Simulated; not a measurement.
**Single-point calculation, with input and output: Hf**

The run: single-point calculation of Hf (P6₃/mmc, 2 atoms in the cell). Method and program: DFT, LDA, all-electron datasets made for the crystal.

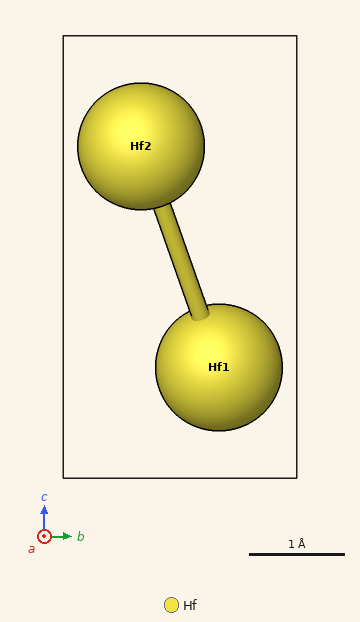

The input geometry (ball-and-stick view of the cell of the calculation, along the a axis; atoms are numbered from 1 in the order of the input). An atom can appear more than once, as a periodic image. Near neighbours in the periodic cell (some may lie outside the picture): Hf has 12 Hf at 2.84 to 2.85 Å.

Outcome:

| quantity | value |
| --- | --- |
| outcome | refused by the program |
| space group (tolerance 0.01 Å) | P6₃/mmc (194) |
| hardware | 1 thread of Arm Neoverse V1, 24 GiB of memory available, shared host |

What went wrong:

Settings chosen away from the usual ones: scf.algorithm = "direct_min". The program refused the input: “hamiltonian.pseudopotentials.datasets: crystal, beside a feature not held to (scf.algorithm: direct_min / scf.convergence.dm_fallback; scf.algorithm: direct_min) — the datasets of this kind: all_electron run are made for its crystal, and no such run has been held to what stands beside, or a reason given rules it out …”

Input:
```yaml
crystal:
  lattice:
    - [2.8390814553, 0.0, 0.0]
    - [-1.4195407276, 2.4587166637, 0.0]
    - [0.0, 0.0, 4.6546209961]
  atoms:
    - { symbol: Hf, position: [0.3333333333, 0.6666666667, 0.25] }
    - { symbol: Hf, position: [0.6666666667, 0.3333333333, 0.75] }
kpoints:
  mp_grid: { grid: [16, 16, 9] }
scf:
  occupations: { method: fermi_dirac, width: 0.1 }
  algorithm: direct_min
hamiltonian:
  xc: lda
  pseudopotentials: { kind: all_electron, datasets: crystal }
output:
  forces: true
  stress: true
  eigenvalues: true
```

Command:
```bash
dft run input.yaml --threads 1 --pin off --max-ram 2048MiB --backend cpu --events-out ev --progress --plain --runs-dir out
```

Log:
```
Error: hamiltonian.pseudopotentials.datasets: crystal, beside a feature not held to (scf.algorithm: direct_min / scf.convergence.dm_fallback; scf.algorithm: direct_min) — the datasets of this kind: all_electron run are made for its crystal, and no such run has been held to what stands beside, or a reason given rules it out; change each as told or leave it out, or set another kind (and leave the keys of all_electron out)
```

The run behind this (2 atoms in its input) lasted 0.32 s of wall time on one thread of Arm Neoverse V1. The machine was shared with other jobs. The program was a development build.
